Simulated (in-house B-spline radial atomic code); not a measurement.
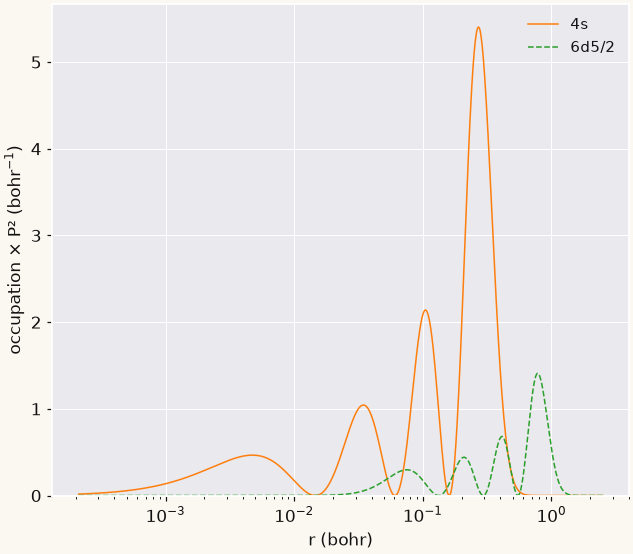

System: Am⁶⁵⁺ (Z = 95, 30 electrons), configuration [Ar] 3d10 4s1 6d1 (open shells shared over both j by 2j + 1). The calculation used an in-house B-spline radial code at this level: Dirac-Hartree-Fock, average of configuration, Fermi nucleus, basis-set limit.

```
Z = 95
electrons = 30.0
configuration = [Ar] 3d10 4s1 6d1
hamiltonian = dirac
method = hf
spin_polarised = False
nucleus = fermi
rms_radius = 5.9048
mass_number = 243
atomic_mass = 243.061379889
speed_of_light = 137.035999084
```

The plot shows the radial probability densities P² (large components) of 6d5/2 and 4s, each times its occupation.

> Read the plot.

4s: outer maximum at 0.270 bohr, ⟨r⟩ = 0.271 bohr, 3 nodes, eigenvalue −5013 eV; 6d5/2: outer maximum at 0.783 bohr, ⟨r⟩ = 0.718 bohr, 3 nodes, eigenvalue −1764 eV.

Run time: the calculation behind this needed 1.1 s (wall time) on one thread (processor not recorded).
